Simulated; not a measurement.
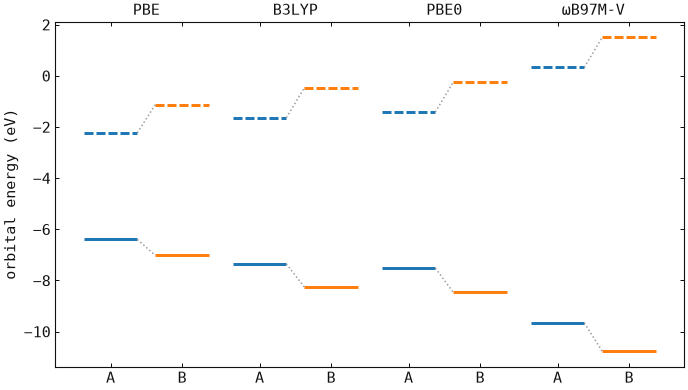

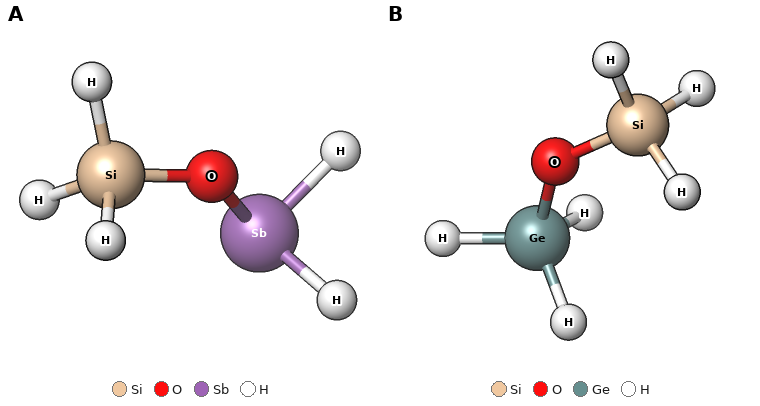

One change: A, SiSbH₅O (SMILES [SiH3][O][SbH2]), becomes B, GeSiH₆O (SMILES [SiH3][O][GeH3]). SbH₂ on O is replaced by GeH₃. HOMO (solid) and LUMO (dashed) computed in def2-TZVPP at PBE0-D4/def2-TZVP geometries, both minima by their frequencies, gas phase. Empty levels above zero depend strongly on the basis.

### What does the change do to HOMO and LUMO?

PBE: the HOMO falls by 0.62 eV, the LUMO rises by 1.10 eV, and the separation goes from 4.17 to 5.89 eV. B3LYP: the HOMO falls by 0.90 eV, the LUMO rises by 1.16 eV, and the separation goes from 5.72 to 7.77 eV. PBE0: the HOMO falls by 0.95 eV, the LUMO rises by 1.16 eV, and the separation goes from 6.10 to 8.21 eV. ωB97M-V: the HOMO falls by 1.10 eV, the LUMO rises by 1.17 eV, and the separation goes from 9.99 to 12.27 eV.

### Do the functionals agree on the effect?

They agree on the direction for both levels; the HOMO shift lies between −1.10 and −0.62 eV and the LUMO shift between 1.10 and 1.17 eV, while the separations themselves differ by up to 6.4 eV between functionals.

Caveats: core potentials past krypton; spin-orbit coupling is left out, and with Sb it can shift these values.
